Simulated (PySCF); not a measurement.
```xyz
16

C    -0.4274    1.6184   -1.3859
C    -0.7917    0.6488   -0.5585
O     0.0122    0.0646    0.3936
C     1.3481    0.4382    0.4972
C     2.2392   -0.3906   -0.3745
O     1.6879    1.2803    1.2656
S    -2.3820   -0.0849   -0.5491
Si   -2.1126   -1.2783    1.2420
H    -1.1337    2.0069   -2.0926
H     0.5548    2.0565   -1.3572
H     3.2633   -0.0357   -0.3100
H     1.8864   -0.3549   -1.4037
H     2.1861   -1.4258   -0.0397
H    -1.1077   -2.2946    0.9605
H    -1.7837   -0.3866    2.3402
H    -3.4394   -1.8623    1.3722
```

Geometry: GFN2-xTB.

These are results of PySCF 2.14.0, BHandHLYP/pcSseg-1, SCF density, in a dichloromethane solvent model, non-relativistic, not measurements.

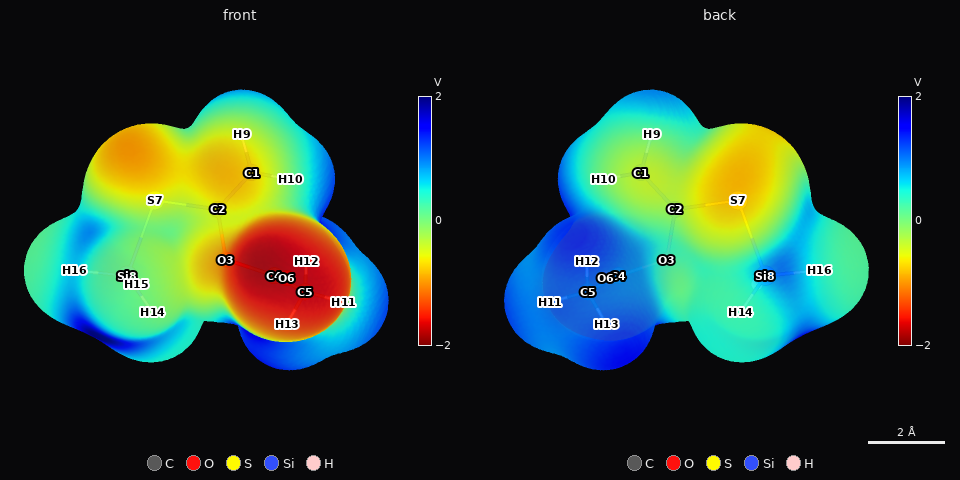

C$_{4}$H$_{8}$O$_{2}$SSi. The molecular electrostatic potential painted on the density surface at 0.002 e/bohr³, seen from the front and from behind; red is negative and blue positive.

> Which sites attract a positive test charge, and which a negative one?

A positive charge is drawn to the negative regions and a negative charge to the positive ones. The most negative region (about −1.8 V) lies over O6, the most positive (about +1.8 V) over Si8. O6 is a likely acceptor of a hydrogen bond.

> What dipole moment does the calculation give?

Its dipole moment is 3.27 D.

The BHandHLYP/pcSseg-1 NMR shielding run behind this (16 atoms in its input) took 30 s of wall time on one thread of Arm Neoverse V2, with a peak memory of 1 GiB. The host was shared with other jobs.
